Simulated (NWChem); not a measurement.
# the pair C2H3B···SiHBr, step by step

Wanted: the energy (singlet C2H4BBrSi, B97-D/STO-3G), then a single-point energy (singlet C2H3B, B97-D/STO-3G), then the energy (singlet SiHBr, B97-D/STO-3G), then a single-point energy (singlet C2H3B, B97-D/STO-3G), then the energy (singlet SiHBr, B97-D/STO-3G) of C2H4BBrSi and its partners. 

Program for the calculation: NWChem 7.3.0.

## (1) The molecule

The species is C2H4BBrSi (9 atoms), meant as a singlet with charge 0. The two molecules were placed rigidly side by side, at 0.85 times their contact distance; the pair isn't optimised.

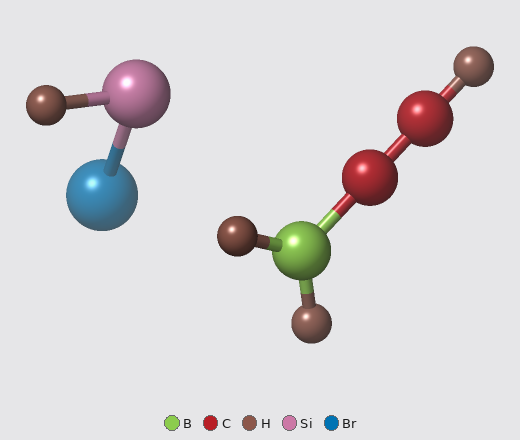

The structure, seen from a chosen angle (boron green, carbon red, hydrogen brown, silicon pink, bromine blue).

## (2) The energy at B97-D/STO-3G (run 1)

Contents of c2h4bbrsi.nw:

```
echo
start c2h4bbrsi
title "C2H4BBrSi"
memory total 2200 mb
charge 0

geometry noautosym nocenter noautoz
  B     -0.837430     0.657980    -0.386600
  C      0.271570    -0.213420     0.125600
  C      1.165670    -0.915920     0.538200
  H     -1.763230     0.167380    -0.958000
  H     -0.790330     1.838880    -0.220900
  H      1.953770    -1.534920     0.901700
  Si     1.557190     2.772140    -1.620270
  Br     0.474430     2.282340    -3.524690
  H      1.219810     4.260090    -1.686360
end

basis "ao basis" spherical bse
  B library STO-3G
  C library STO-3G
  H library STO-3G
  Si library STO-3G
  Br library STO-3G
end

dft
  xc becke97-d
  mult 1
  grid fine
  convergence energy 1e-08
  maxiter 100
  mulliken
  noprint "final vectors analysis"
end

task dft energy
```

Launch:

```sh
$ nwchem c2h4bbrsi.nw > c2h4bbrsi.out
```

Log:

```text
[...]
          Wavefunction type:  closed shell.
          No. of atoms     :     9
          No. of electrons :    70
[...]
          Charge           :     0
          Spin multiplicity:     1
[...]
          AO basis - number of functions:    46
[...]
              XC Information
              --------------
                   Becke 97-D Method XC Functional
                  Becke 1997-D Exchange Functional  1.000
                Becke 1997-D Correlation Potential  1.000
[...]
 d= 0,ls=0.0,diis     1  -2935.4073708393 -3.23D+03  7.69D-02  3.25D-01     1.1
[...]
 d= 0,ls=0.5,diis    58  -2935.4956405676 -8.06D-09  3.47D-06  1.34D-08    42.1
         Total DFT energy =    -2935.495640573832
      One electron energy =    -4693.848553756551
           Coulomb energy =     1590.238896768009
    Exchange-Corr. energy =     -130.611011999296
 Nuclear repulsion energy =      298.733589054566
    Dispersion correction =       -0.008560640561
[...]
      Total Density - Mulliken Population Analysis
     ---------------------------------------------
    Atom       Charge   Shell Charges
 -----------   ------   -------------------------------------------------------
    1 B    5     4.83   1.99  0.99  1.86
    2 C    6     6.13   1.99  1.19  2.95
    3 C    6     6.09   1.99  1.15  2.95
    4 H    1     1.03   1.03
    5 H    1     1.05   1.05
    6 H    1     0.88   0.88
    7 Si  14    13.61   2.00  2.00  5.87  1.87  1.88
    8 Br  35    35.20   2.00  2.00  6.00  2.00  5.98  1.98  5.24 10.00
    9 H    1     1.17   1.17
[...]
```

It took 44 s on 1 thread of Intel Xeon Platinum 8488C (Sapphire Rapids), shared host; peak memory 0.12 GiB.

## (3) C2H3B: a single-point energy at B97-D/STO-3G (run 2)

Contents of run.nw:

```
start run
title "C2H3B"
memory total 2200 mb
charge 0
geometry noautosym nocenter noautoz
  B       -0.837430       0.657980      -0.386600
  C        0.271570      -0.213420       0.125600
  C        1.165670      -0.915920       0.538200
  H       -1.763230       0.167380      -0.958000
  H       -0.790330       1.838880      -0.220900
  H        1.953770      -1.534920       0.901700
end
basis spherical bse
  B library STO-3G
  C library STO-3G
  H library STO-3G
end
dft
  xc becke97-d
  grid fine
  convergence energy 1e-08
  maxiter 100
  mulliken
  noprint "final vectors analysis"
end
task dft energy
```

Launch:

```sh
$ nwchem run.nw > run.out
```

Log:

```text
[...]
          Wavefunction type:  closed shell.
          No. of atoms     :     6
          No. of electrons :    20
[...]
          Charge           :     0
          Spin multiplicity:     1
[...]
          AO basis - number of functions:    18
[...]
              XC Information
              --------------
                   Becke 97-D Method XC Functional
                  Becke 1997-D Exchange Functional  1.000
                Becke 1997-D Correlation Potential  1.000
[...]
 d= 0,ls=0.0,diis     1   -101.4327720042 -1.48D+02  4.24D-02  1.58D-01     0.3
[...]
 d= 0,ls=0.0,diis    10   -101.4621127264 -3.78D-10  5.94D-07  9.92D-11     1.9
         Total DFT energy =     -101.462112726381
      One electron energy =     -228.263470153498
           Coulomb energy =       96.035088150864
    Exchange-Corr. energy =      -15.969255645623
 Nuclear repulsion energy =       46.738126529251
    Dispersion correction =       -0.002601607374
[...]
      Total Density - Mulliken Population Analysis
     ---------------------------------------------
    Atom       Charge   Shell Charges
 -----------   ------   -------------------------------------------------------
    1 B    5     4.83   1.99  0.99  1.85
    2 C    6     6.13   1.99  1.19  2.95
    3 C    6     6.09   1.99  1.15  2.95
    4 H    1     1.04   1.04
    5 H    1     1.04   1.04
    6 H    1     0.88   0.88
[...]
```

Wall time 2.8 s (1 thread of Intel Xeon Platinum 8488C (Sapphire Rapids), shared host); peak memory 0.11 GiB.

## (4) SiHBr: the energy at B97-D/STO-3G (run 3)

Contents of test.nw:

```
START test
memory stack 880 mb heap 220 mb global 1100 mb

GEOMETRY noautosym nocenter noautoz
   Si     1.557190     2.772140    -1.620270
   Br     0.474430     2.282340    -3.524690
   H      1.219810     4.260090    -1.686360
END

BASIS spherical bse
   * library STO-3G
END

DFT
   xc becke97-d
   grid fine
   convergence energy 1e-08
   iterations 100
   mulliken
   print low
END

TASK dft energy
```

Launch:

```sh
$ nwchem test.nw > test.out
```

Log:

```text
[...]
 d= 0,ls=0.0,diis     1  -2833.9679544210 -2.96D+03  9.92D-02  1.70D-01     0.4
[...]
 d= 0,ls=0.0,diis     8  -2834.0276677763 -3.21D-10  7.50D-08  6.31D-13     2.0
         Total DFT energy =    -2834.027667776324
      One electron energy =    -4215.689987249576
           Coulomb energy =     1369.335516788826
    Exchange-Corr. energy =     -114.645962337991
 Nuclear repulsion energy =      126.973577010937
    Dispersion correction =       -0.000811988520
[...]
      Total Density - Mulliken Population Analysis
     ---------------------------------------------
    Atom       Charge   Shell Charges
 -----------   ------   -------------------------------------------------------
    1 Si  14    13.62   2.00  2.00  5.87  1.87  1.88
    2 Br  35    35.20   2.00  2.00  6.00  2.00  5.98  1.98  5.24 10.00
    3 H    1     1.17   1.17
[...]
```

It took 2.8 s on 1 thread of Intel Xeon Platinum 8488C (Sapphire Rapids), shared host; peak memory 0.11 GiB.

## (5) C2H3B among ghost functions: the energy at B97-D/STO-3G (with ghost functions) (run 4)

Contents of calc.nw:

```
echo
start calc
memory stack 880 mb heap 220 mb global 1100 mb

geometry units angstrom noautosym nocenter noautoz
B       -0.837430       0.657980      -0.386600
C        0.271570      -0.213420       0.125600
C        1.165670      -0.915920       0.538200
H       -1.763230       0.167380      -0.958000
H       -0.790330       1.838880      -0.220900
H        1.953770      -1.534920       0.901700
bqSi     1.557190     2.772140    -1.620270
bqBr     0.474430     2.282340    -3.524690
bqH      1.219810     4.260090    -1.686360
end

basis spherical bse
B library STO-3G
C library STO-3G
H library STO-3G
bqSi library Si STO-3G
bqBr library Br STO-3G
bqH library H STO-3G
end

dft
xc becke97-d
grid fine
convergence energy 1e-08
maxiter 100
mulliken
print low
end

task dft energy
```

Launch:

```sh
$ nwchem calc.nw > calc.out
```

Log:

```text
[...]
 d= 0,ls=0.0,diis     1   -101.4332579815 -1.48D+02  1.66D-02  1.58D-01     0.9
[...]
 d= 0,ls=0.0,diis    10   -101.4626672440 -3.83D-10  2.36D-07  1.02D-10     6.8
         Total DFT energy =     -101.462667244047
      One electron energy =     -228.251194930417
           Coulomb energy =       96.020089862923
    Exchange-Corr. energy =      -15.967087098430
 Nuclear repulsion energy =       46.738126529251
    Dispersion correction =       -0.002601607374
[...]
      Total Density - Mulliken Population Analysis
     ---------------------------------------------
    Atom       Charge   Shell Charges
 -----------   ------   -------------------------------------------------------
    1 B    5     4.83   1.99  0.99  1.85
    2 C    6     6.12   1.99  1.19  2.94
    3 C    6     6.09   1.99  1.15  2.95
    4 H    1     1.04   1.04
    5 H    1     1.04   1.04
    6 H    1     0.88   0.88
    7 X    0     0.00   0.00  0.00 -0.00  0.00  0.00
    8 X    0     0.00   0.00  0.00  0.00  0.00 -0.00  0.00  0.00  0.00
    9 X    0     0.00   0.00
[...]
```

It took 7.8 s on 1 thread of Intel Xeon Platinum 8488C (Sapphire Rapids), shared host; peak memory 0.11 GiB.

## (6) SiHBr among ghost functions: a single-point energy at B97-D/STO-3G (with ghost functions) (run 5)

Contents of input.nw:

```
start input
memory stack 880 mb heap 220 mb global 1100 mb
geometry units bohr noautosym nocenter noautoz
   Si     2.94266262     5.23858538    -3.06186655
   Br     0.89654277     4.31299752    -6.66069877
   H      2.30510682     8.05040337    -3.18675855
   bqB     -1.582513     1.243402    -0.730568
   bqC      0.513193    -0.403305     0.237350
   bqC      2.202797    -1.730838     1.017051
   bqH     -3.332022     0.316302    -1.810358
   bqH     -1.493507     3.474980    -0.417441
   bqH      3.692090    -2.900578     1.703966
end
basis spherical bse
   Si library STO-3G
   Br library STO-3G
   H library STO-3G
   bqB library B STO-3G
   bqC library C STO-3G
   bqH library H STO-3G
end
dft
   xc becke97-d
   mult 1
   grid fine
   convergence energy 1e-08
   iterations 100
   mulliken
   noprint "final vectors analysis"
end
task dft energy
```

Launch:

```sh
$ nwchem input.nw > input.out
```

Log:

```text
[...]
          Wavefunction type:  closed shell.
          No. of atoms     :     9
          No. of electrons :    50
[...]
          Charge           :     0
          Spin multiplicity:     1
[...]
          AO basis - number of functions:    46
[...]
              XC Information
              --------------
                   Becke 97-D Method XC Functional
                  Becke 1997-D Exchange Functional  1.000
                Becke 1997-D Correlation Potential  1.000
[...]
 d= 0,ls=0.0,diis     1  -2833.9691609507 -2.96D+03  6.05D-02  1.71D-01     0.9
[...]
 d= 0,ls=0.0,diis     8  -2834.0293412795 -3.63D-10  9.31D-07  1.02D-10     5.6
         Total DFT energy =    -2834.029341279529
      One electron energy =    -4215.609220768939
           Coulomb energy =     1369.248710989573
    Exchange-Corr. energy =     -114.641587612932
 Nuclear repulsion energy =      126.973568101436
    Dispersion correction =       -0.000811988667
[...]
      Total Density - Mulliken Population Analysis
     ---------------------------------------------
    Atom       Charge   Shell Charges
 -----------   ------   -------------------------------------------------------
    1 Si  14    13.62   2.00  2.00  5.87  1.87  1.88
    2 Br  35    35.20   2.00  2.00  6.00  2.00  5.98  1.98  5.24 10.00
    3 H    1     1.17   1.17
    4 X    0     0.00   0.00  0.00  0.00
    5 X    0     0.00   0.00  0.00  0.00
    6 X    0     0.00   0.00  0.00  0.00
    7 X    0     0.00   0.00
    8 X    0     0.00   0.00
    9 X    0     0.00   0.00
[...]
```

Wall time 6.6 s (1 thread of Intel Xeon Platinum 8488C (Sapphire Rapids), shared host); peak memory 0.12 GiB.

## (7) Outcome

| quantity | value |
| --- | --- |
| run 1, B97-D/STO-3G: total energy | -2935.49564 Eh |
| run 1, B97-D/STO-3G: dipole moment | 2.23 D |
| run 1, B97-D/STO-3G: dispersion energy | -22.48 kJ/mol |
| C2H3B: total energy | -101.46211 Eh |
| C2H3B: dipole moment | 1.01 D |
| C2H3B: dispersion energy | -6.83 kJ/mol |
| SiHBr: total energy | -2834.02767 Eh |
| SiHBr: dispersion energy | -2.13 kJ/mol |
| C2H3B among ghost functions: total energy | -101.46267 Eh |
| C2H3B among ghost functions: dispersion energy | -6.83 kJ/mol |
| SiHBr among ghost functions: total energy | -2834.02934 Eh |
| SiHBr among ghost functions: dipole moment | 1.49 D |
| SiHBr among ghost functions: dispersion energy | -2.13 kJ/mol |
| interaction energy of the rigid parts C2H3B and SiHBr (parts in their own basis; closest atoms 2.89 Å apart) | -0.159 eV |
| interaction energy of the rigid parts C2H3B and SiHBr (parts in the whole basis, counterpoise; closest atoms 2.89 Å apart) | -0.099 eV |

**Reading.** The interaction energy of the rigid parts C2H3B and SiHBr (parts in their own basis; closest atoms 2.89 Å apart) is −0.16 eV (−3.7 kcal/mol): the parts attract. Without counterpoise this holds the superposition error of the basis. The interaction energy of the rigid parts C2H3B and SiHBr (parts in the whole basis, counterpoise; closest atoms 2.89 Å apart) is −0.10 eV (−9.5 kJ/mol): the parts attract. The basis-set superposition error is 5.8 kJ/mol. Mulliken charges (C2H3B) run from -0.13 on C2 to +0.17 on B1. Mulliken charges (SiHBr) run from -0.20 on Br2 to +0.38 on Si1.
